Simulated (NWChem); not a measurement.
Run report: ZnF2, geometry relaxation (part 1 of 3)

The run: geometry relaxation of ZnF2. Method and program: wB97X/DGauss-DZVP, RKS (NWChem 7.3.0).

The geometry comes from this level: PBE0-D4/def2-TZVP.

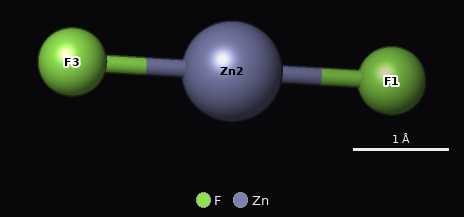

Figure 1. The input geometry (ball-and-stick view, seen at a tilt; atoms are numbered from 1 in the order of the input). Sticks mark near contacts. Bond lengths as drawn: F–Zn 1.73 Å.

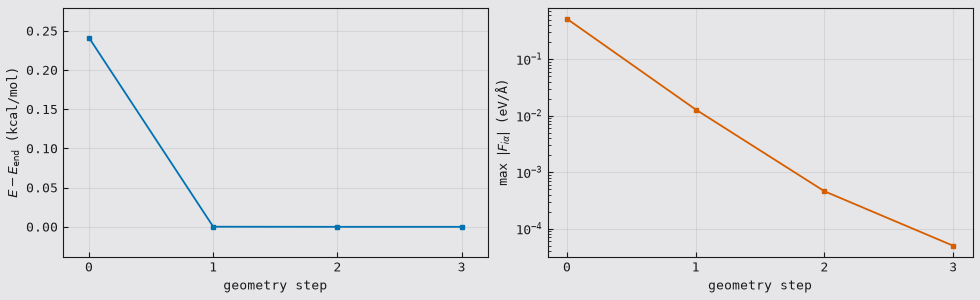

Figure 2. Progress of the relaxation, step by step (steps are counted from 0).

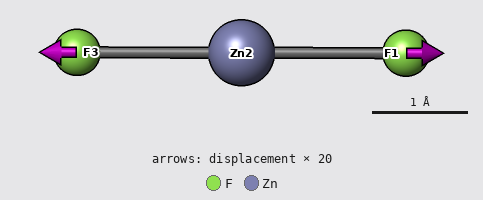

Figure 3. The starting structure with the displacements as pink arrows, magnified 20 times (ball-and-stick view, seen at a tilt). The two geometries are laid on each other by the best rigid fit. The largest moves after the best rigid fit, 0.021 Å, are those of F1 and F3. Zn stays in place. Distances before and after: F1–Zn2 1.732 → 1.752 Å. The energy falls by 0.24 kcal/mol in 3 geometry steps. Largest force component: 0.52 eV/Å at the start, under 0.0001 eV/Å at the end. (Atoms are counted from 1 in the order of the input.)

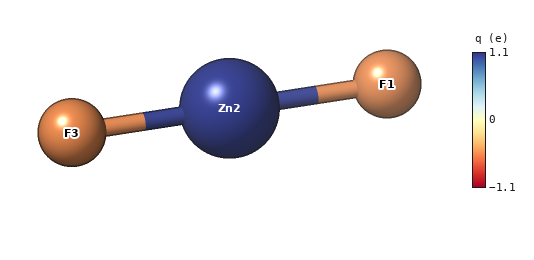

Figure 4. Mulliken charges, as the colour of each atom (ball-and-stick view, seen at a tilt; atoms are numbered from 1 in the order of the input). By element: F −0.53 and Zn +1.06 e.

The input that produced these results follows, with the program's output.

**Input**
```
start test
title "F2Zn optimise"
memory stack 880 mb heap 220 mb global 1100 mb

geometry
   F    -1.404900    0.723100   -0.697400
   Zn   -0.003700   -0.021800   -0.004500
   F     1.397700   -0.766100    0.688700
end

basis spherical bse
   * library DGauss-DZVP
end

dft
   xc wb97x
   grid fine
   convergence energy 1e-08
   iterations 100
   mulliken
   print low
end

driver
   tight
   maxiter 40
end

task dft optimize
```

Launch command:
```bash
nwchem test.nw > test.out
```

**Output**
```
Northwest Computational Chemistry Package (NWChem) 7.3.0
             --------------------------------------------------------

           Job information
           ---------------

    nwchem branch   = 7.3.0
    use scalapack   = T
    input           = test.nw
    prefix          = test.
    data base       = ./test.db
    status          = startup
    nproc           =        1

           Memory information
           ------------------

    heap     =     28835840 doubles =      220.0 Mbytes
    stack    =    115343357 doubles =      880.0 Mbytes
    global   =    144179200 doubles =     1100.0 Mbytes (distinct from heap & stack)
    total    =    288358397 doubles =     2200.0 Mbytes
    verify   = yes
    hardfail = no

           Directory information
           ---------------------

  0 permanent = .
  0 scratch   = .

                                NWChem Input Module
                                -------------------

                                   F2Zn optimise
                                   -------------

 Scaling coordinates for geometry "geometry" by  1.889725989
 (inverse scale =  0.529177249)

 ORDER OF PRIMARY AXIS IS BEING SET TO 4
 D4H symmetry detected

          ------
          auto-z
          ------
  autoz: insufficient variables                     2                    3
     1 autoz failed with cvr_scaling = 1.2 changing to 1.3
  autoz: insufficient variables                     2                    3
     2 autoz failed with cvr_scaling = 1.3 changing to 1.4
  autoz: insufficient variables                     2                    3
     3 autoz failed with cvr_scaling = 1.4 changing to 1.5
  autoz: insufficient variables                     2                    3
     4 autoz failed with cvr_scaling = 1.5 changing to 1.6
  autoz: insufficient variables                     2                    3
     5 autoz failed with cvr_scaling = 1.6 changing to 1.7
  autoz: insufficient variables                     2                    3

 AUTOZ failed to generate good internal coordinates.
 Cartesian coordinates will be used in optimizations.

                             Geometry "geometry" -> ""
                             -------------------------

 Output coordinates in angstroms (scale by  1.889725989 to convert to a.u.)

  No.       Tag          Charge          X              Y              Z
 ---- ---------------- ---------- -------------- -------------- --------------
    1 F                    9.0000     0.00000000     0.00000000    -1.73158573
    2 Zn                  30.0000     0.00000000     0.00000000     0.00000000
    3 F                    9.0000     0.00000000     0.00000000     1.73158573

      Atomic Mass
      -----------

      F                 18.998400
      Zn                63.929100

 Effective nuclear repulsion energy (a.u.)     177.4023584853

            Nuclear Dipole moment (a.u.)
            ----------------------------
        X                 Y               Z
 ---------------- ---------------- ----------------
     0.0000000000     0.0000000000     0.0000000000

      Symmetry information
      --------------------

 Group name             D4h
 Group number             28
 Group order              16
 No. of unique centers     2

      Symmetry unique atoms

     1    2

            XYZ format geometry
            -------------------
     3
 geometry
 F                     0.00000000     0.00000000    -1.73158573
 Zn                    0.00000000     0.00000000     0.00000000
 F                     0.00000000     0.00000000     1.73158573

 ==============================================================================
                                internuclear distances
 ------------------------------------------------------------------------------
       center one      |      center two      | atomic units |  angstroms
 ------------------------------------------------------------------------------
    2 Zn               |   1 F                |     3.27222  |     1.73159
    3 F                |   2 Zn               |     3.27222  |     1.73159
 ------------------------------------------------------------------------------
                         number of included internuclear distances:          2
 ==============================================================================

 ==============================================================================
                                 internuclear angles
 ------------------------------------------------------------------------------
        center 1       |       center 2       |       center 3       |  degrees
 ------------------------------------------------------------------------------
    1 F                |   2 Zn               |   3 F                |   180.00
 ------------------------------------------------------------------------------
                            number of included internuclear angles:          1
 ==============================================================================

 Summary of "ao basis" -> "" (spherical)
 ------------------------------------------------------------------------------
       Tag                 Description            Shells   Functions and Types
 ---------------- ------------------------------  ------  ---------------------
 *                        DGauss-DZVP                 on all atoms

                           NWChem Geometry Optimization
                           ----------------------------

                                   F2Zn optimise

 maximum gradient threshold         (gmax) =   0.000015
 rms gradient threshold             (grms) =   0.000010
 maximum cartesian step threshold   (xmax) =   0.000060
 rms cartesian step threshold       (xrms) =   0.000040
 fixed trust radius                (trust) =   0.300000
 maximum step size to saddle      (sadstp) =   0.100000
 energy precision                  (eprec) =   5.0D-06
 maximum number of steps          (nptopt) =   40
 initial hessian option           (inhess) =    0
 line search option               (linopt) =    1
 hessian update option            (modupd) =    1
 saddle point option              (modsad) =    0
 initial eigen-mode to follow     (moddir) =    0
 initial variable to follow       (vardir) =    0
 follow first negative mode     (firstneg) =    T
 apply conjugacy                    (opcg) =    F
 source of zmatrix                         =

          -------------------
          Energy Minimization
          -------------------

 Using diagonal initial Hessian

          --------
          Step   0
          --------

                         Geometry "geometry" -> "geometry"
                         ---------------------------------

 Output coordinates in angstroms (scale by  1.889725989 to convert to a.u.)

  No.       Tag          Charge          X              Y              Z
 ---- ---------------- ---------- -------------- -------------- --------------
    1 F                    9.0000     0.00000000     0.00000000    -1.73158573
    2 Zn                  30.0000     0.00000000     0.00000000     0.00000000
    3 F                    9.0000     0.00000000     0.00000000     1.73158573

      Atomic Mass
      -----------

      F                 18.998400
      Zn                63.929100

 Effective nuclear repulsion energy (a.u.)     177.4023584853

            Nuclear Dipole moment (a.u.)
            ----------------------------
        X                 Y               Z
 ---------------- ---------------- ----------------
     0.0000000000     0.0000000000     0.0000000000

      Symmetry information
      --------------------

 Group name             D4h
 Group number             28
 Group order              16
 No. of unique centers     2

      Symmetry unique atoms

     1    2

                                 NWChem DFT Module
                                 -----------------

                                   F2Zn optimise

                      Basis "ao basis" -> "ao basis" (spherical)
                      -----
  [basis functions not shown]

 Summary of "ao basis" -> "ao basis" (spherical)
 ------------------------------------------------------------------------------
       Tag                 Description            Shells   Functions and Types
 ---------------- ------------------------------  ------  ---------------------
 F                        DGauss-DZVP                6       14   3s2p1d
 Zn                       DGauss-DZVP               10       24   5s3p2d

  int_init: cando_txs set to always be  F
  Caching 1-el integrals

 !! scf_movecs_sym_adapt:    8 vectors were symmetry contaminated

  Symmetry fudging

 !! scf_movecs_sym_adapt:    6 vectors were symmetry contaminated

   Time after variat. SCF:      0.3

     ---------------------------------------------
      Total Density - Mulliken Population Analysis
     ---------------------------------------------

    Atom       Charge   Shell Charges
 -----------   ------   -------------------------------------------------------
    1 F    9     9.81   2.00  1.00  0.96  4.34  1.51  0.01
    2 Zn  30    28.37   2.00  2.00  2.00  0.21  0.11  6.00  5.99  0.10  9.61  0.36
    3 F    9     9.81   2.00  1.00  0.96  4.34  1.51  0.01
   Time prior to 1st pass:      0.3

           Memory utilization after 1st SCF pass:
           Heap Space remaining (MW):        0.00                  10
          Stack Space remaining (MW):      115.34           115342956

   convergence    iter        energy       DeltaE   RMS-Dens  Diis-err    time
 ---------------- ----- ----------------- --------- --------- ---------  ------
 d= 0,ls=0.0,diis     1  -1978.7095443155 -2.16D+03  2.02D-02  1.01D+00     0.9
 d= 0,ls=0.0,diis     2  -1978.6938767113  1.57D-02  9.14D-03  1.60D+00     1.4
 d= 0,ls=0.0,diis     3  -1978.8240096320 -1.30D-01  1.56D-03  4.45D-03     1.9
 d= 0,ls=0.0,diis     4  -1978.8246834133 -6.74D-04  5.02D-04  7.43D-04     2.3
 d= 0,ls=0.0,diis     5  -1978.8248024368 -1.19D-04  1.65D-04  1.01D-04     2.8
  Resetting Diis
 d= 0,ls=0.0,diis     6  -1978.8248162021 -1.38D-05  5.18D-05  2.16D-06     3.2
 d= 0,ls=0.0,diis     7  -1978.8248171415 -9.39D-07  7.59D-06  9.33D-08     3.7
 d= 0,ls=0.0,diis     8  -1978.8248171715 -3.00D-08  2.83D-06  3.26D-08     4.1
 d= 0,ls=0.0,diis     9  -1978.8248171765 -5.01D-09  2.35D-06  1.35D-08     4.6

         Total DFT energy =    -1978.824817176493
      One electron energy =    -3114.290244170581
           Coulomb energy =     1050.110723333973
    Exchange-Corr. energy =      -92.047654825135
 Nuclear repulsion energy =      177.402358485251

 Numeric. integr. density =       48.000000016823

     Total iterative time =      4.2s

                  Occupations of the irreducible representations
                  ----------------------------------------------

                     irrep           alpha         beta
                     --------     --------     --------
                     a1g               7.0          7.0
                     a1u               0.0          0.0
                     a2g               0.0          0.0
                     a2u               5.0          5.0
                     b1g               1.0          1.0
                     b1u               0.0          0.0
                     b2g               1.0          1.0
                     b2u               0.0          0.0
                     eg                4.0          4.0
                     eu                6.0          6.0

     ---------------------------------------------
      Total Density - Mulliken Population Analysis
     ---------------------------------------------

    Atom       Charge   Shell Charges
 -----------   ------   -------------------------------------------------------
    1 F    9     9.53   2.00  0.98  0.96  4.03  1.55  0.01
    2 Zn  30    28.94   2.00  2.00  2.00  0.47  0.06  6.00  6.00  0.36  9.52  0.53
    3 F    9     9.53   2.00  0.98  0.96  4.03  1.55  0.01

     -------------------------------------------
      Total Density - Lowdin Population Analysis
     -------------------------------------------

    Atom       Charge   Shell Charges
 -----------   ------   -------------------------------------------------------
    1 F    9     9.31   1.99  0.94  0.82  3.85  1.70  0.01
    2 Zn  30    29.39   2.00  2.00  1.96  0.41  0.20  5.99  5.90  0.61  9.44  0.88
    3 F    9     9.31   1.99  0.94  0.82  3.85  1.70  0.01
  int_init: cando_txs set to always be  F
  intd_init: cando_txs set to always be  F
  int_init: cando_txs set to always be  F
  intd_init: cando_txs set to always be  F

                         DFT ENERGY GRADIENTS

    atom               coordinates                        gradient
                 x          y          z           x          y          z
   1 F       0.000000   0.000000  -3.272223    0.000000   0.000000   0.010058
   2 Zn      0.000000   0.000000   0.000000    0.000000   0.000000  -0.000000
   3 F       0.000000   0.000000   3.272223    0.000000   0.000000  -0.010058

@ ---- ---------------- -------- -------- -------- -------- -------- --------
@    0   -1978.82481718  0.0D+00  0.01006  0.00474  0.00000  0.00000      6.7

                                 NWChem DFT Module
                                 -----------------

                                   F2Zn optimise

  int_init: cando_txs set to always be  F
  Caching 1-el integrals
   Time after variat. SCF:      6.8

     ---------------------------------------------
      Total Density - Mulliken Population Analysis
     ---------------------------------------------

    Atom       Charge   Shell Charges
 -----------   ------   -------------------------------------------------------
    1 F    9     9.53   2.00  0.98  0.96  4.03  1.56  0.01
    2 Zn  30    28.93   2.00  2.00  2.00  0.47  0.06  6.00  6.00  0.36  9.52  0.53
    3 F    9     9.53   2.00  0.98  0.96  4.03  1.56  0.01
   Time prior to 1st pass:      6.8

           Memory utilization after 1st SCF pass:
           Heap Space remaining (MW):        0.00                  10
          Stack Space remaining (MW):      115.34           115342956

   convergence    iter        energy       DeltaE   RMS-Dens  Diis-err    time
 ---------------- ----- ----------------- --------- --------- ---------  ------
 d= 0,ls=0.0,diis     1  -1978.8250913304 -2.16D+03  3.16D-04  4.52D-04     7.2
 d= 0,ls=0.0,diis     2  -1978.8251200864 -2.88D-05  1.57D-04  1.62D-04     7.7
 d= 0,ls=0.0,diis     3  -1978.8251320261 -1.19D-05  6.27D-05  4.08D-05     8.1
 d= 0,ls=0.0,diis     4  -1978.8251360824 -4.06D-06  1.96D-05  5.97D-07     8.6
 d= 0,ls=0.0,diis     5  -1978.8251362377 -1.55D-07  8.74D-06  1.34D-07     9.0
 d= 0,ls=0.0,diis     6  -1978.8251362623 -2.46D-08  1.03D-06  2.11D-09     9.5
 d= 0,ls=0.0,diis     7  -1978.8251362628 -4.94D-10  2.30D-07  4.96D-11     9.9

         Total DFT energy =    -1978.825136262831
      One electron energy =    -3111.860544381666
           Coulomb energy =     1048.894991257133
    Exchange-Corr. energy =      -92.041711942981
 Nuclear repulsion energy =      176.182128804683

 Numeric. integr. density =       47.999999975075

     Total iterative time =      3.1s
```

Time and hardware: the NWChem run behind this (3 atoms in its input) took 23 s (wall time) on one thread of Intel Xeon Platinum 8375C (Ice Lake). The host was shared, so the time is rough.
